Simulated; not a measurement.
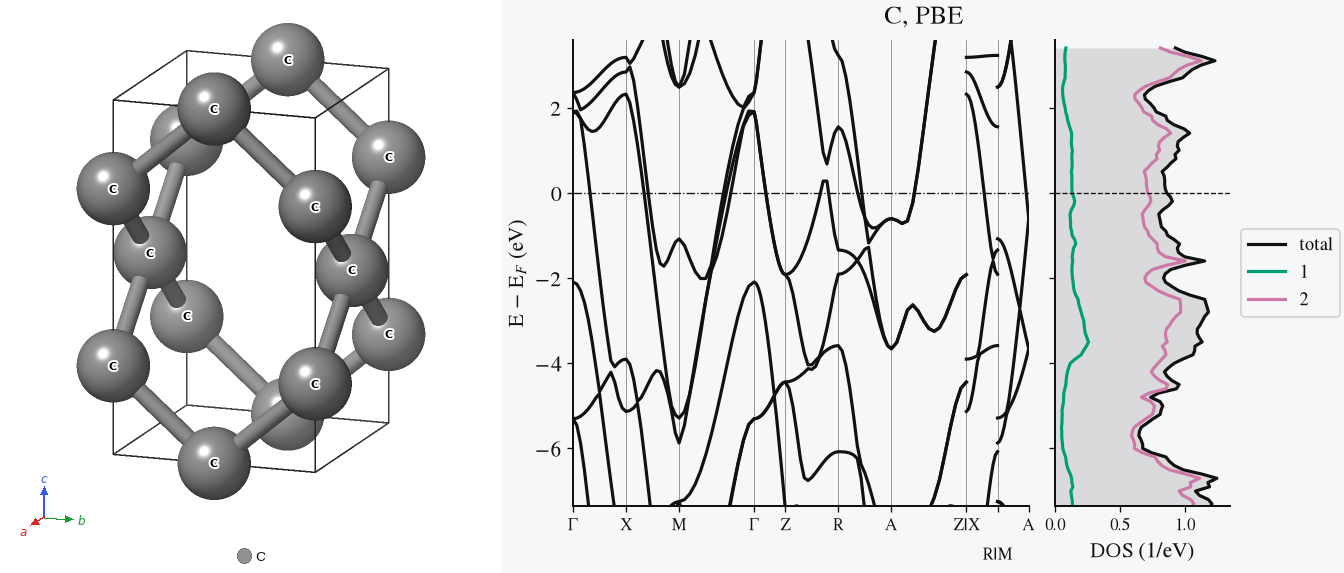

Band structure and density of states, beside the structure. Energies are counted from the Fermi level. The partial curves are projected on Löwdin-orthogonalised atomic shells.

System: C, space group P4_2/mmc (No. 131), 4 atoms in the cell.

Method: DFT PBE, scalar-relativistic, plane waves, PAW, no spin polarisation, 18×18×12 k mesh, Gaussian smearing of 0.1 eV.

Assign each number in the legend. The candidates: C 2p, C 2s.

Answer. 1 is C 2s; 2 is C 2p.

Is there a gap at the Fermi level?

Answer. A metal: 4 bands cross the Fermi level along this path.

The structure is an invented one, so it need not be a known or stable phase.

Cost: the PBE single point behind this (4 atoms in its input) needed 66 s on one thread of AMD EPYC 7R43 (Zen 3), with a peak memory of 0.47 GiB. The host was shared, and the program was a development build.
